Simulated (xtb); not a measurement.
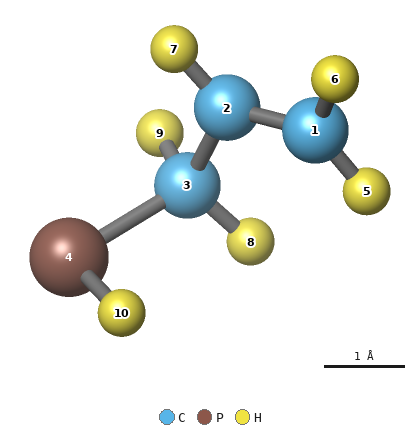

Fig. 1: The input geometry (ball-and-stick view, seen at a tilt; atoms are numbered from 1 in the order of the input).

# Run report: C$_{3}$H$_{6}$P (charge −1), property calculation

C$_{3}$H$_{6}$P, charge −1, SMILES C=CC[PH-], computed with GFN2-xTB, GBSA solvent thf (xtb 6.7.1).

Input (mol.xyz)
```
10

C     -1.10177     1.08001     0.26466
C     -0.01150     0.38858     0.68874
C      0.32221    -0.97804     0.08541
P      1.73877    -0.82765    -1.08483
H     -1.83507     0.64265    -0.31758
H     -1.23224     2.11784     0.60395
H      0.73623     0.77217     1.25406
H     -0.55914    -1.47882    -0.39420
H      0.68689    -1.60984     0.96407
H      1.06632    -0.05084    -2.02354
```

File .CHRG
```
-1
```

File .UHF
```
0
```

File input.inp
```
$scc
   maxiterations=50
$end
```

Launch command:
```bash
xtb mol.xyz --gbsa thf reference --gfn 2 --fod -I input.inp --pop --parallel 1 > run.log
```

Output
```
* xtb version 6.7.1
   ID    Z sym.   atoms
    1    6 C      1-3
    2   15 P      4
    3    1 H      5-10

           -------------------------------------------------
          |                Calculation Setup                |
           -------------------------------------------------

          program call               : xtb mol.xyz --gbsa thf reference --gfn 2 --fod -I input.inp --pop --parallel 1
          coordinate file            : mol.xyz
          omp threads                :                     1

           -------------------------------------------------
          |                 G F N 2 - x T B                 |
           -------------------------------------------------

      * Hamiltonian:
        H0-scaling (s, p, d)           1.850000    2.230000    2.230000
        zeta-weighting                 0.500000
      * Dispersion:
        s8                             2.700000
        a1                             0.520000
        a2                             5.000000
        s9                             5.000000
      * Repulsion:
        kExp                           1.500000    1.000000
        rExp                           1.000000
      * Coulomb:
        alpha                          2.000000
        third order                    shell-resolved
        anisotropic                    true
        a3                             3.000000
        a5                             4.000000
        cn-shift                       1.200000
        cn-exp                         4.000000
        max-rad                        5.000000

      * Solvation model:               GBSA
        Solvent                        thf
        Parameter file                 internal GFN2-xTB/GBSA
        Dielectric constant                7.6000E+00
        Reference state                gsolv=reference [X=1]
        Free energy shift                  2.4751E-03 Eh       1.5531E+00 kcal/mol
        Temperature                        2.9815E+02 K
        Density                            8.8300E-01 kg/L
        Solvent mass                       7.2106E+01 g/mol
        Interaction kernel             Still
        Born radius scaling (c1)           1.5128E+00
        Born radii integrator          GBOBC
        Born offset                        6.0704E-04 a0       1.1471E-03 AA
        H-bond correction              true
        Ion screening                  false
        Surface tension                    1.0000E-05 Eh       1.5569E+01 dyn/cm
        Grid points                               230 per atom

          ...................................................
          :                      SETUP                      :
          :.................................................:
          :  # basis functions                  28          :
          :  # atomic orbitals                  27          :
          :  # shells                           15          :
          :  # electrons                        24          :
          :  max. iterations                    50          :
          :  Hamiltonian                  GFN2-xTB          :
          :  restarted?                      false          :
          :  GBSA solvation                   true          :
          :  PC potential                    false          :
          :  electronic temp.         5000.0000000     K    :
          :  accuracy                    1.0000000          :
          :  -> integral cutoff          0.2500000E+02      :
          :  -> integral neglect         0.1000000E-07      :
          :  -> SCF convergence          0.1000000E-05 Eh   :
          :  -> wf. convergence          0.1000000E-03 e    :
          :  Broyden damping             0.4000000          :
          :  net charge                         -1          :
          :  unpaired electrons                  0          :
          ...................................................

 iter      E             dE          RMSdq      gap      omega  full diag
   1    -12.2279716 -0.122280E+02  0.566E+00    3.10       0.0  T
   2    -12.3681043 -0.140133E+00  0.321E+00    2.81       1.0  T
   3    -12.3715116 -0.340736E-02  0.176E+00    2.47       1.0  T
   4    -12.3656965  0.581515E-02  0.125E+00    2.51       1.0  T
   5    -12.3731066 -0.741012E-02  0.274E-01    2.45       1.0  T
   6    -12.3732851 -0.178555E-03  0.154E-01    2.40       1.0  T
   7    -12.3733009 -0.157188E-04  0.817E-02    2.42       1.0  T
   8    -12.3733041 -0.324701E-05  0.369E-02    2.42       1.0  T
   9    -12.3733048 -0.725371E-06  0.621E-03    2.42       5.1  T
  10    -12.3733049 -0.423659E-07  0.316E-03    2.42      10.0  T
  11    -12.3733049 -0.136779E-07  0.132E-03    2.42      24.0  T
  12    -12.3733049 -0.193522E-08  0.419E-04    2.42      75.5  T
  13    -12.3733049 -0.266640E-09  0.200E-04    2.42     158.2  T

   *** convergence criteria satisfied after 13 iterations ***

         #    Occupation            Energy/Eh            Energy/eV
      -------------------------------------------------------------
         1        2.0000           -0.5721514             -15.5690
       ...           ...                  ...                  ...
         6        2.0000           -0.4416069             -12.0167
         7        2.0000           -0.4151397             -11.2965
         8        2.0000           -0.4038145             -10.9884
         9        2.0000           -0.3903064             -10.6208
        10        1.9998           -0.3572938              -9.7225
        11        1.9989           -0.3329268              -9.0594
        12        1.8857           -0.2584812              -7.0336 (HOMO)
        13        0.1129           -0.1695023              -4.6124 (LUMO)
        14        0.0028           -0.1097946              -2.9877
        15        0.0001           -0.0500436              -1.3618
        16        0.0000            0.0319674               0.8699
        17                          0.0839260               2.2837
       ...                                ...                  ...
        27                          0.8868200              24.1316
      -------------------------------------------------------------
                  HL-Gap            0.0889789 Eh            2.4212 eV
             Fermi-level           -0.2140974 Eh           -5.8259 eV

 SCC (total)                   0 d,  0 h,  0 min,  0.004 sec
 SCC setup                      ...        0 min,  0.000 sec (  5.650%)
 Dispersion                     ...        0 min,  0.000 sec (  0.991%)
 classical contributions        ...        0 min,  0.000 sec (  0.321%)
 integral evaluation            ...        0 min,  0.001 sec ( 15.721%)
 iterations                     ...        0 min,  0.002 sec ( 45.096%)
 molecular gradient             ...        0 min,  0.001 sec ( 30.080%)
 printout                       ...        0 min,  0.000 sec (  1.921%)

         :::::::::::::::::::::::::::::::::::::::::::::::::::::
         ::                     SUMMARY                     ::
         :::::::::::::::::::::::::::::::::::::::::::::::::::::
         :: total energy             -12.203597787292 Eh    ::
         :: total w/o Gsasa/hb       -12.194010874858 Eh    ::
         :: gradient norm              0.129419334560 Eh/a0 ::
         :: HOMO-LUMO gap              2.421238968020 eV    ::
         ::.................................................::
         :: SCC energy               -12.373301219446 Eh    ::
         :: -> isotropic ES            0.114596619087 Eh    ::
         :: -> anisotropic ES          0.006199287626 Eh    ::
         :: -> anisotropic XC          0.009020331051 Eh    ::
         :: -> dispersion             -0.006492958186 Eh    ::
         :: -> Gsolv                  -0.079352666485 Eh    ::
         ::    -> Gelec               -0.069765754050 Eh    ::
         ::    -> Gsasa               -0.011955261039 Eh    ::
         ::    -> Ghb                 -0.000106706509 Eh    ::
         ::    -> Gshift               0.002475055113 Eh    ::
         :: repulsion energy           0.169703432153 Eh    ::
         :: add. restraining           0.000000000000 Eh    ::
         :: total charge              -1.000000000000 e     ::
         :::::::::::::::::::::::::::::::::::::::::::::::::::::

           -------------------------------------------------
          |                Property Printout                |
           -------------------------------------------------

    * Orbital Energies and Occupations

         #    Occupation            Energy/Eh            Energy/eV
      -------------------------------------------------------------
         1        2.0000           -0.5721514             -15.5690
         2        2.0000           -0.5586975             -15.2029
         3        2.0000           -0.5264413             -14.3252
         4        2.0000           -0.5052519             -13.7486
         5        2.0000           -0.4637529             -12.6194
         6        2.0000           -0.4416069             -12.0167
         7        2.0000           -0.4151397             -11.2965
         8        2.0000           -0.4038145             -10.9884
         9        2.0000           -0.3903064             -10.6208
        10        1.9998           -0.3572938              -9.7225
        11        1.9989           -0.3329268              -9.0594
        12        1.8857           -0.2584812              -7.0336 (HOMO)
        13        0.1129           -0.1695023              -4.6124 (LUMO)
        14        0.0028           -0.1097946              -2.9877
        15        0.0001           -0.0500436              -1.3618
        16        0.0000            0.0319674               0.8699
        17                          0.0839260               2.2837
        18                          0.0992007               2.6994
        19                          0.1437572               3.9118
        20                          0.1710997               4.6559
        21                          0.1899685               5.1693
        22                          0.2339425               6.3659
        23                          0.2931364               7.9766
       ...                                ...                  ...
        27                          0.8868200              24.1316
      -------------------------------------------------------------
                  HL-Gap            0.0889789 Eh            2.4212 eV
             Fermi-level           -0.2140974 Eh           -5.8259 eV

     #   Z          covCN         q      C6AA      α(0)
     1   6 C        2.836    -0.117    30.962     9.119
     2   6 C        2.972    -0.027    28.680     8.784
     3   6 C        3.737     0.076    19.398     6.285
     4  15 P        1.991    -0.851   229.181    28.597
     5   1 H        0.929     0.012     2.862     2.645
     6   1 H        0.923    -0.007     3.188     2.792
     7   1 H        0.929     0.007     2.935     2.679
     8   1 H        0.920    -0.027     3.572     2.956
     9   1 H        0.916    -0.039     3.843     3.066
    10   1 H        0.977    -0.025     3.529     2.935

 Mol. C6AA /au·bohr⁶  :       1697.894473
 Mol. C8AA /au·bohr⁸  :      53817.333593
 Mol. α(0) /au        :         69.858415

NFOD :     0.2314

 Loewdin FODpop      n(s)   n(p)   n(d)
     1C     0.0502   0.000  0.050  0.000
     2C     0.0523   0.001  0.051  0.000
     3C     0.0011   0.000  0.001  0.000
     4P     0.1248   0.000  0.120  0.005
     5H     0.0000   0.000  0.000  0.000
     6H     0.0002   0.000  0.000  0.000
     7H     0.0000   0.000  0.000  0.000
     8H     0.0014   0.001  0.000  0.000
     9H     0.0009   0.001  0.000  0.000
    10H     0.0005   0.000  0.000  0.000

Wiberg/Mayer (AO) data.
largest (>0.10) Wiberg bond orders for each atom

 ---------------------------------------------------------------------------
     #   Z sym  total        # sym  WBO       # sym  WBO       # sym  WBO
 ---------------------------------------------------------------------------
     1   6 C    3.881 --     2 C    1.840     5 H    0.983     6 H    0.978
     2   6 C    3.884 --     1 C    1.840     3 C    1.016     7 H    0.977
     3   6 C    3.984 --     2 C    1.016     4 P    1.015     8 H    0.962
                             9 H    0.954
     4  15 P    2.144 --     3 C    1.015    10 H    0.984
     5   1 H    1.000 --     1 C    0.983
     6   1 H    1.000 --     1 C    0.978
     7   1 H    1.000 --     2 C    0.977
     8   1 H    0.997 --     3 C    0.962
     9   1 H    0.997 --     3 C    0.954
    10   1 H    0.998 --     4 P    0.984
 ---------------------------------------------------------------------------

Topologies differ in total number of bonds
Writing topology from bond orders to xtbtopo.mol

molecular dipole:
                 x           y           z       tot (Debye)
 q only:       -2.594       1.125       1.710
   full:       -2.873       1.179       1.744       9.054
molecular quadrupole (traceless):
                xx          xy          yy          xz          yz          zz
 q only:       -6.194       7.352       3.957       9.019      -4.142       2.237
  q+dip:       -7.761       8.450       5.051      11.942      -4.489       2.709
   full:       -8.032       8.406       4.517      10.972      -5.269       3.515

 cube_pthr     :   0.050
 cube_step     :   0.400
 cube_boundoffset     :   3.000
 non-zero P (%):   0.246   nmat:       1
 Grid Boundaries (x y z) :
   6.2857990937062826        7.0021375757661541        5.3698299438415091
  -6.4677797195072317       -6.0421567044589697       -6.8239364022144464
 Total # of points       32736
 writing fod.cub
 N    (numint) :  0.077
cpu  time for cube

           -------------------------------------------------
          | TOTAL ENERGY              -12.203597787292 Eh   |
          | GRADIENT NORM               0.129419334560 Eh/α |
          | HOMO-LUMO GAP               2.421238968020 eV   |
           -------------------------------------------------

------------------------------------------------------------------------
------------------------------------------------------------------------
 total:
 *  cpu-time:     0 d,  0 h,  0 min,  0.037 sec
 * ratio c/w:     1.000 speedup
 SCF:
 *  cpu-time:     0 d,  0 h,  0 min,  0.004 sec
 * ratio c/w:     0.999 speedup
```

File fod
```
0.05019223
    0.05231727
    0.00106803
    0.12482151
    0.00001995
    0.00018444
    0.00004748
    0.00141582
    0.00085803
    0.00048286
```

Standard error
```
normal termination of xtb
```

Summary

| quantity | value |
| --- | --- |
| outcome | converged |
| electrons treated | 24 |
| total energy | −12.203598 hartree |
| dispersion energy | −0.006493 hartree |
| solvation energy | −0.079353 hartree |
| basis functions | 28 |
| HOMO | −7.03 eV |
| LUMO | −4.61 eV |
| hardware | 1 thread of Intel Xeon (Sapphire Rapids), 16 GiB of memory available, shared host |
| peak memory | 0.068 GiB |

Notes

Settings chosen away from the usual ones: method = gfn2-xtb; task = fod; x = {"max_iter": 50}; geo = {"rattle": 0.03}; partner = rattled; sm = GBSA; solvent = thf.
